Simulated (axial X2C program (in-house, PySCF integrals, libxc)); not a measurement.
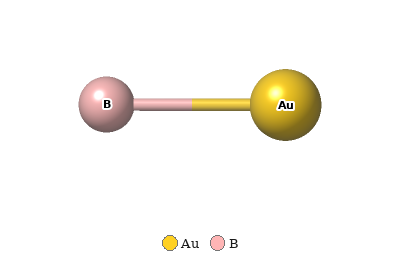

Fig. 1: The molecule at the reference distance of 1.886 Å.

## AuB⁺: relativistic diatomic calculation

System: AuB⁺, single determinant with Ω = 1/2.
Method: PBE0, two-component X2C with atomic mean-field Coulomb and Gaunt terms, Au dyall-cv3z, B dyall-v3z (cores contracted) (axial X2C program (in-house, PySCF integrals, libxc)).

**The input**
```
{"zs": [79, 5], "q": 1, "bas": ["dyall-cv3z", "dyall-v3z"], "levels": ["PBE0", "HF", "B3LYP"], "cc": true, "r0": 2.09, "thr": -2.0, "nmax": 90, "npts": 10, "nst": 2, "ntry": 6}
```

The line is the task of a batch: nuclear charges, charge, bases, the levels to run, a first guess of the distance and further settings. This report covers PBE0 with spin-orbit coupling. The log is that of the reference distance 1.886 Å, started from orbitals converged before.

Launched within a batch (the task file carries these settings):
```bash
python <driver script> task.json out
```

**Output**
```
two-component X2C + atomic mean field  PBE0
basis functions 220  fitting functions 1117  grid points 5075
iter        total energy     max residual
   1     -19041.469259870     5.69e-05
   2     -19041.469259871     5.96e-06
converged
one-electron -26275.29997498  Coulomb 7513.94128122  exact exchange -91.87512585  xc functional -281.38858655  nuclear repulsion 110.82979762  atomic mean-field constant -17.67665132
```

**The points of the curve**

```
R (Å)    E (hartree)  dipole (D; origin at the first atom, positive when the second is positive)  highest filled (eV)  lowest empty (eV)
1.773  −19041.464494                                                                        2.13               −13.94             −10.46
1.829  −19041.468296                                                                        2.35               −13.95             −10.49
1.886  −19041.469260                                                                        2.57               −13.94             −10.53
1.952  −19041.467764                                                                        2.83               −13.92             −10.57
2.018  −19041.464316                                                                        3.09               −13.89             −10.60
```

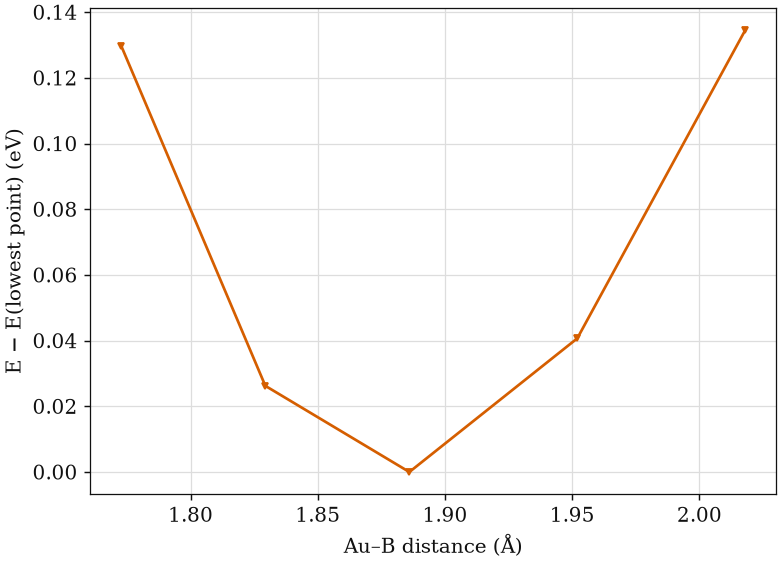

Fig. 2: Energy at 5 bond lengths, for one set of occupations held fixed; the line joins the points. A polynomial of degree 3 through 5 points gives rₑ = 1.881 Å, ωₑ = 689.7 cm⁻¹ and Bₑ = 0.4571 cm⁻¹. The minimum lies 3.73 eV below Au + B⁺, each computed as one determinant at the same level.

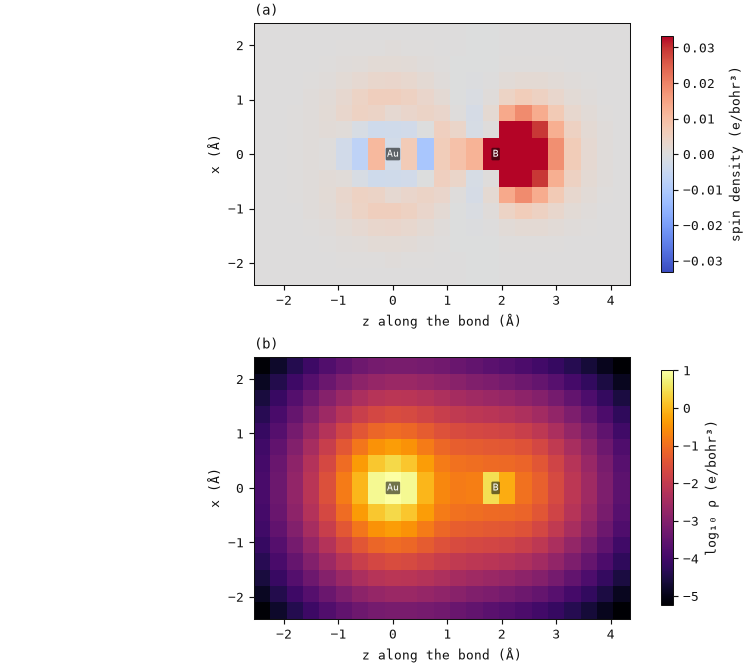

Fig. 3: (a) spin density; (b) electron density on a logarithmic scale, in a plane that holds the axis, at 1.89 Å, on points 0.3 Å apart (one half computed, the other mirrored); the structure near the nuclei is finer than these points.

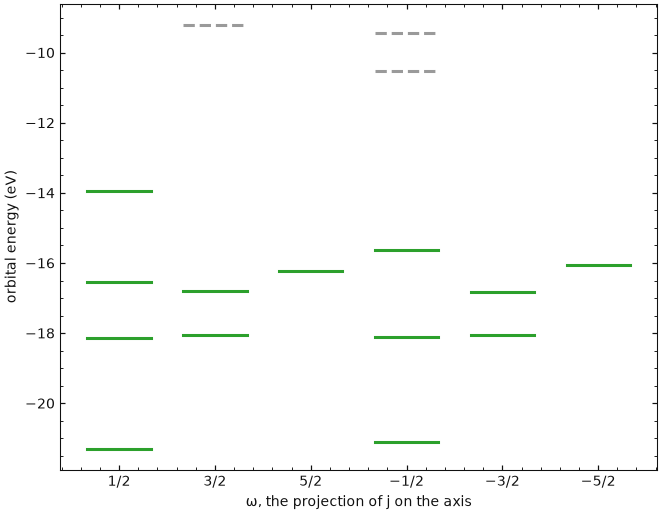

Fig. 4: Orbital energies near the frontier at 1.89 Å, filled (solid) and empty (dashed). The highest filled spinor (1/2; 50 % B p, 34 % Au s) lies at −13.94 eV, the lowest empty one (−1/2; 38 % B p, 30 % Au s) at −10.53 eV.

**Summary**

| quantity | value |
| --- | --- |
| outcome | converged |
| bond length rₑ | 1.881 Å |
| ωₑ | 689.7 cm⁻¹ |
| energy at the minimum | −19041.46927 hartree |
| depth below the fragments | 3.73 eV |
| hardware | 1 thread of Arm Neoverse V1, 24 GiB of memory available, shared host |
| wall time | 19 s |
| peak memory | 0.84 GiB |

**Notes**

Caveats: 5 of the 10 points asked for were kept.
